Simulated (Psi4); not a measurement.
# Run report: C2H3P, field calculation

C2H3P (1-phosphapropyne), computed with FNO-CISD/pcSseg-1, RHF, DKH2, in an applied electric field (Psi4 1.11).

The geometry comes from this level: GFN2-xTB.

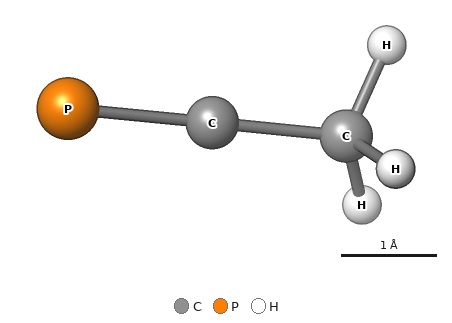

Figure 1. The input geometry (ball-and-stick view, seen at a tilt). Bond lengths as drawn: C–C 1.44 Å, C–H 1.09 Å and C–P 1.55 Å.

## Input file (calc.dat)
```
memory 1600 mb

molecule {
  0 1
  C     -0.58027820     0.71511016    -0.47804402
  C      0.94737640    -1.15564311     0.77873724
  P      2.58272649    -3.18040907     2.12890876
  H     -2.10866979    -0.19420715    -1.52491450
  H      0.56534936     1.80480183    -1.80315777
  H     -1.40648536     2.01032845     0.89845139
  units au
  symmetry c1
  no_reorient
  no_com
}

set {
  basis pcSseg-1
  reference rhf
  occ_tolerance 3e-05
  perturb_h true
  perturb_with dipole
  perturb_dipole [0.0, -0.005, 0.0]
  relativistic dkh
  dkh_order 2
}

energy('fno-cisd')
```

Hardware: 1 thread of Intel Xeon (Sapphire Rapids), 16 GiB of memory available, shared host.

Launched with:
```bash
psi4 -i calc.dat -o calc.out -n 1
```

## Log
```
Psi4 1.11 release

Relativistic analytic gradients are not implemented yet, re-routing to finite differences.

   => Loading Basis Set <=

    Name: PCSSEG-1
    Role: ORBITAL
    Keyword: BASIS

         ---------------------------------------------------------
                                   SCF
                              RHF Reference
                        1 Threads,   1525 MiB Core
         ---------------------------------------------------------

  ==> Geometry <==

    Molecular point group: c1
    Full point group: C1

    Geometry (in Bohr), charge = 0, multiplicity = 1:

       Center              X                  Y                   Z               Mass
    ------------   -----------------  -----------------  -----------------  -----------------
         C           -0.580278200000     0.715110160000    -0.478044020000    12.000000000000
         C            0.947376400000    -1.155643110000     0.778737240000    12.000000000000
         P            2.582726490000    -3.180409070000     2.128908760000    30.973761998420
         H           -2.108669790000    -0.194207150000    -1.524914500000     1.007825032230
         H            0.565349360000     1.804801830000    -1.803157770000     1.007825032230
         H           -1.406485360000     2.010328450000     0.898451390000     1.007825032230

  Running in c1 symmetry.

  Rotational constants: A =      5.32052  B =      0.08335  C =      0.08335 [cm^-1]
  Rotational constants: A = 159505.17450  B =   2498.77722  C =   2498.76851 [MHz]
  Nuclear repulsion =   81.005517343138351

  Charge       = 0
  Multiplicity = 1
  Electrons    = 30
  Nalpha       = 15
  Nbeta        = 15

  ==> Algorithm <==

  SCF Algorithm Type is PK.
  DIIS enabled.
  MOM disabled.
  Fractional occupation disabled.
  Guess Type is SAD.
  Energy threshold   = 1.00e-08
  Density threshold  = 1.00e-08
  Integral threshold = 1.00e-12

  ==> Primary Basis <==

  Basis Set: PCSSEG-1
    Blend: PCSSEG-1
    Number of shells: 33
    Number of basis functions: 73
    Number of Cartesian functions: 76
    Spherical Harmonics?: true
    Max angular momentum: 2

   => Loading Basis Set <=

    Name: (PCSSEG-1 AUX)
    Role: DECON
    Keyword: BASIS_RELATIVISTIC

  ==> Integral Setup <==

  Using in-core PK algorithm.
   Calculation information:
      Number of atoms:                   6
      Number of AO shells:              33
      Number of primitives:             68
      Number of atomic orbitals:        76
      Number of basis functions:        73

      Integral cutoff                 1.00e-12
      Number of threads:                 1

  Performing in-core PK
  Using 7298102 doubles for integral storage.
  We computed 143925 shell quartets total.
  Whereas there are 157641 unique shell quartets.

  ==> DiskJK: Disk-Based J/K Matrices <==

    J tasked:                  Yes
    K tasked:                  Yes
    wK tasked:                  No
    Memory [MiB]:             1144
    Schwarz Cutoff:          1E-12

  Perturbing V by -0.005000 mu(y).
    Computing 2-order Douglas-Kroll-Hess integrals.
    Adding Douglas-Kroll-Hess corrections to the potential integrals.
  Minimum eigenvalue in the overlap matrix is 2.6981010958E-03.
  Reciprocal condition number of the overlap matrix is 5.1523229418E-04.
    Using symmetric orthogonalization.

  ==> Pre-Iterations <==

  SCF Guess: Superposition of Atomic Densities via on-the-fly atomic UHF (no occupation information).

   -------------------------
    Irrep   Nso     Nmo
   -------------------------
     A         73      73
   -------------------------
    Total      73      73
   -------------------------

  ==> Iterations <==

                        Total Energy        Delta E     RMS |[F,P]|

   @RHF iter SAD:  -418.12055050075406   -4.18121e+02   0.00000e+00
   @RHF iter   1:  -418.80965473939290   -6.89104e-01   4.96410e-03 DIIS/ADIIS
   @RHF iter   2:  -418.85742952976295   -4.77748e-02   2.93166e-03 DIIS/ADIIS
   @RHF iter   3:  -418.88005626678347   -2.26267e-02   1.01465e-03 DIIS/ADIIS
   @RHF iter   4:  -418.88357378203887   -3.51752e-03   2.78758e-04 DIIS/ADIIS
   @RHF iter   5:  -418.88389641576350   -3.22634e-04   5.01643e-05 DIIS
   @RHF iter   6:  -418.88390738368668   -1.09679e-05   1.63799e-05 DIIS
   @RHF iter   7:  -418.88390855146866   -1.16778e-06   2.93402e-06 DIIS
   @RHF iter   8:  -418.88390862451888   -7.30502e-08   1.11903e-06 DIIS
   @RHF iter   9:  -418.88390863175687   -7.23799e-09   2.18718e-07 DIIS
   @RHF iter  10:  -418.88390863213596   -3.79089e-10   4.27035e-08 DIIS
   @RHF iter  11:  -418.88390863215125   -1.52909e-11   1.10287e-08 DIIS
   @RHF iter  12:  -418.88390863215471   -3.46745e-12   5.75611e-09 DIIS
  Energy and wave function converged.

  ==> Post-Iterations <==

    Orbital Energies [Eh]
    ---------------------

    Doubly Occupied:

       1A    -80.167656     2A    -11.293068     3A    -11.257054
       4A     -7.523718     5A     -5.393121     6A     -5.391095
       7A     -5.391093     8A     -1.060519     9A     -0.913916
      10A     -0.665094    11A     -0.601984    12A     -0.600981
      13A     -0.490828    14A     -0.367706    15A     -0.367506

    Virtual:

      16A      0.085255    17A      0.085690    18A      0.160102
      19A      0.223498    20A      0.226120    21A      0.233504
      22A      0.336389    23A      0.397461    24A      0.522337
      25A      0.523556    26A      0.546799    27A      0.624392
      28A      0.626347    29A      0.689948    30A      0.690021
      31A      0.791284    32A      0.810989    33A      0.813855
      34A      0.861437    35A      0.861509    36A      0.893245
      37A      0.960932    38A      0.965567    39A      0.965638
      40A      1.053942    41A      1.459766    42A      1.467995
      43A      1.629572    44A      1.630037    45A      1.961437
      46A      1.961719    47A      2.132428    48A      2.132990
      49A      2.180589    50A      2.187439    51A      2.232899
      52A      2.234032    53A      2.691988    54A      2.692411
      55A      2.775548    56A      3.075795    57A      3.076247
      58A      3.152286    59A      3.355962    60A      3.370375
      61A      3.371095    62A      3.549215    63A      3.549843
      64A      3.847944    65A      3.847983    66A      3.946811
      67A      4.087742    68A      4.758079    69A      4.760647
      70A      4.803853    71A     18.684805    72A     18.684826
      73A     18.872499

    Final Occupation by Irrep:
              A
    DOCC [    15 ]
    NA   [    15 ]
    NB   [    15 ]

  @RHF Final Energy:  -418.88390863215471

   => Energetics <=

    Nuclear Repulsion Energy =             81.0055173431383508
    One-Electron Energy =                -736.8081734803599829
    Two-Electron Energy =                 236.9187475050669605
    Total Energy =                       -418.8839086321547143

Computation Completed

Properties will be evaluated at   0.000000,   0.000000,   0.000000 [a0]

Properties computed using the SCF density matrix

 Multipole Moments:

 ------------------------------------------------------------------------------------
     Multipole            Electronic (a.u.)      Nuclear  (a.u.)        Total (a.u.)
 ------------------------------------------------------------------------------------

 L = 1.  Multiply by 2.5417464519 to convert [e a0] to [Debye]
 Dipole X            :        -38.4222495           37.9936808           -0.4285687
 Dipole Y            :         47.3912343          -46.7284106            0.6628237
 Dipole Z            :        -31.6605526           31.3081698           -0.3523828
 Magnitude           :                                                    0.8643958

 ------------------------------------------------------------------------------------

	total time  =          2 seconds =       0.03 minutes
   => Loading Basis Set <=

    Name: (PCSSEG-1 AUX)
    Role: DECON
    Keyword: BASIS_RELATIVISTIC

 MINTS: Wrapper to libmints.

   Calculation information:
      Number of threads:                 1
      Number of atoms:                   6
      Number of AO shells:              33
      Number of SO shells:              33
      Number of primitives:             68
      Number of atomic orbitals:        76
      Number of basis functions:        73

      Number of irreps:                  1
      Integral cutoff                 1.00e-12
      Number of functions per irrep: [  73 ]

 OEINTS: Overlap, kinetic, potential, dipole, and quadrupole integrals
         stored in file 35.

      Computing two-electron integrals...done
      Computed 3200152 non-zero two-electron integrals.
        Stored in file 33.

        *******************************************************
        *                                                     *
        *               Frozen Natural Orbitals               *
        *                                                     *
        *******************************************************

        ==> Transform (OV|OV) integrals <==

	Presorting SO-basis two-electron integrals.
	Sorting File: SO Ints (nn|nn) nbuckets = 1
	Constructing frozen core operators
	Starting first half-transformation.
	Sorting half-transformed integrals.
	First half integral transformation complete.
	Starting second half-transformation.
	Two-electron integral transformation complete.

        ==> Build MP2 amplitudes, OPDM, and NOs <==

        OS MP2 correlation energy:            -0.373634585039
        SS MP2 correlation energy:            -0.125070995797
        MP2 correlation energy:               -0.498705580836
      * MP2 total energy:                   -419.382614212991

        Cutoff for significant NO occupancy: 3.000e-05

        No. virtuals per irrep (original):  [  58 ]
        No. virtuals per irrep (truncated): [  58 ]

        Retaining 58 of 58 virtual orbitals.

	total time  =          1 seconds =       0.02 minutes

        ==> Transform all two-electron integrals <==

	Presorting SO-basis two-electron integrals.
	Sorting File: SO Ints (nn|nn) nbuckets = 1
	Constructing frozen core operators
	Starting first half-transformation.
	Sorting half-transformed integrals.
	First half integral transformation complete.
	Starting second half-transformation.
	Two-electron integral transformation complete.

	total time  =          2 seconds =       0.03 minutes

        **********************************************************
        *                                                        *
        *                   CCSD Integral Sort                   *
        *                                                        *
        **********************************************************

        CC integral sort will use                    134.01 mb

        Number of (ab|cd) temporary files:                2
        Number of (ab|ci) temporary files:                3
        Starting temporary file number:                 270

        Initial sort........done.

        Sort (IJ|KL)........done.
        Sort (IJ|KA) 1/2....done.
        Sort (IJ|KA) 2/2....done.
        Sort (IA|JB)........done.
        Sort (IJ|AB)........done.
        Sort (IA|BC) 1/3....done.
        Sort (IA|BC) 2/3....done.
        Sort (IA|BC) 3/3....done.
        Sort (AB|CD) 1/2....done.
        Sort (AB|CD) 2/2....done.

	total time  =          0 seconds =       0.00 minutes

        *******************************************************
        *                                                     *
        *                        CISD                         *
        *      Singles Doubles Configuration Interaction      *
        *                                                     *
        *                                                     *
        *******************************************************

  ==> Input parameters <==

        Freeze core orbitals?                  no
        Use frozen natural orbitals?          yes
        r_convergence:                  1.000e-07
        e_convergence:                  1.000e-06
        Number of DIIS vectors:                 8
        Number of frozen core orbitals:         0
        Number of active occupied orbitals:    15
        Number of active virtual orbitals:     58
        Number of frozen virtual orbitals:      0

  ==> Memory <==

        available memory =                           1525.88 mb
        minimum memory requirements for QCISD =        17.40 mb
        (T) algorithm:                                 13.18 mb (low-memory)
        memory requirements for QCISD(T) =             13.18 mb

  ==> Define tiling <==

        v(ab,cd) diagrams will be evaluated in   1 blocks.
        v(ab,ci) diagrams will be evaluated in   1 blocks over ov2.
        v(ab,ci) diagrams will be evaluated in   1 blocks over ov.

  Allocate cpu memory (    39.74 mb).....done.
  Initialize cpu memory..................done.

  Begin CISD iterations

   Iter  DIIS          Energy       d(Energy)          |d(T)|     time
      0   0 1   -0.4987055808   -0.4987055808    0.3684205749        1
      1   1 1   -0.4340245102    0.0646810706    0.0898545092        0
      2   2 1   -0.4563258244   -0.0223013141    0.0197718757        0
      3   3 1   -0.4573538470   -0.0010280227    0.0040439046        1
      4   4 1   -0.4574189447   -0.0000650977    0.0015938075        0
      5   5 1   -0.4574283868   -0.0000094421    0.0004987828        0
      6   6 1   -0.4574291557   -0.0000007689    0.0001121266        1
      7   7 1   -0.4574292005   -0.0000000448    0.0000239816        0
      8   8 1   -0.4574292026   -0.0000000021    0.0000051170        0
      9   8 2   -0.4574292027   -0.0000000001    0.0000012064        1
     10   8 3   -0.4574292028   -0.0000000000    0.0000002403        0
     11   8 4   -0.4574292028   -0.0000000000    0.0000000565        0

  CISD iterations converged!

  CISD variational energy:      -0.457429202755
  CISD transition energy:       -0.457429203899

        OS MP2 FNO correction:                  -0.000000000000
        SS MP2 FNO correction:                  -0.000000000000
        MP2 FNO correction:                     -0.000000000000

        OS SCS-MP2 correlation energy:          -0.448361502047
        SS SCS-MP2 correlation energy:          -0.041690331932
        SCS-MP2 correlation energy:             -0.490051833979
      * SCS-MP2 total energy:                 -419.373960466134

        OS MP2 correlation energy:              -0.373634585039
        SS MP2 correlation energy:              -0.125070995797
        MP2 correlation energy:                 -0.498705580836
      * MP2 total energy:                     -419.382614212991

        OS CISD correlation energy:             -0.356235699484
        SS CISD correlation energy:             -0.101193504416
        CISD correlation energy:                -0.457429202755
      * CISD total energy:                    -419.341337834909

  Total time for CISD iterations:       2.92 s (user)
                                        0.85 s (system)
                                           4 s (total)

  Time per iteration:                   0.27 s (user)
                                        0.08 s (system)
                                        0.36 s (total)

	total time  =          4 seconds =       0.07 minutes

    Psi4 run time: 0:00:09.46
```

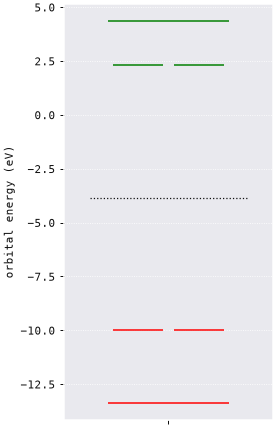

Figure 2. Orbital energies near the frontier (SCF reference); the dotted line parts filled from empty levels, and levels within 0.02 eV of each other stand side by side. Highest filled −10.00 eV, lowest empty 2.32 eV, 12.32 eV apart.

## Results in brief

| quantity | value |
| --- | --- |
| outcome | converged |
| total energy | −419.341338 hartree |
| SCF energy | −418.883909 hartree |
| MP2 energy | −419.382614 hartree |
| correlation energy | −0.457429 hartree |
| basis functions | 73 |
| HOMO of the SCF reference | −10.00 eV |
| LUMO of the SCF reference | 2.32 eV |
| wall time | 11 s |
| peak memory | 0.44 GiB |
